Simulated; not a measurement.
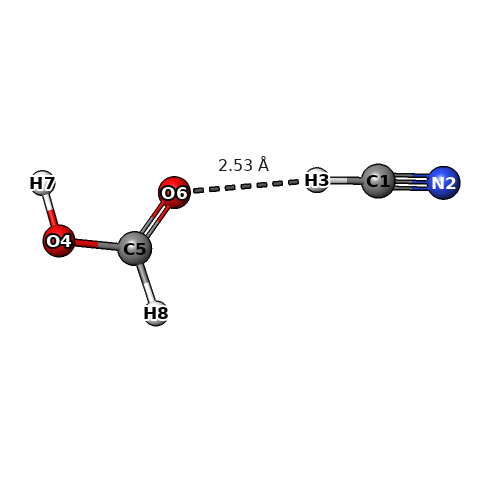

Two molecules or ions; the broken line marks their closest contact (measured against van der Waals radii). Geometry: a pair of rigid molecules at a changed separation. Program: an electronic-structure code.

> Which two species are they?

CHN and CH2O2 (`C#N.O=CO`).

Give the counterpoise-corrected interaction energy (kcal/mol, monomers kept as in the pair) with RHF-CCSD(T) (frozen core)/def2-TZVPPD.

```json
{"level": "RHF-CCSD(T) (frozen core)/def2-TZVPPD", "interaction energy (kcal/mol)": "−3.8"}
```

Timing: 3 timed runs behind this (CCSD(T)/def2-TZVPPD; inputs of 3 to 8 atoms) took 7.5 to 36 s of wall time each, on 4 threads of AMD EPYC 9R45. The hosts were shared with other jobs. The program was a development build.
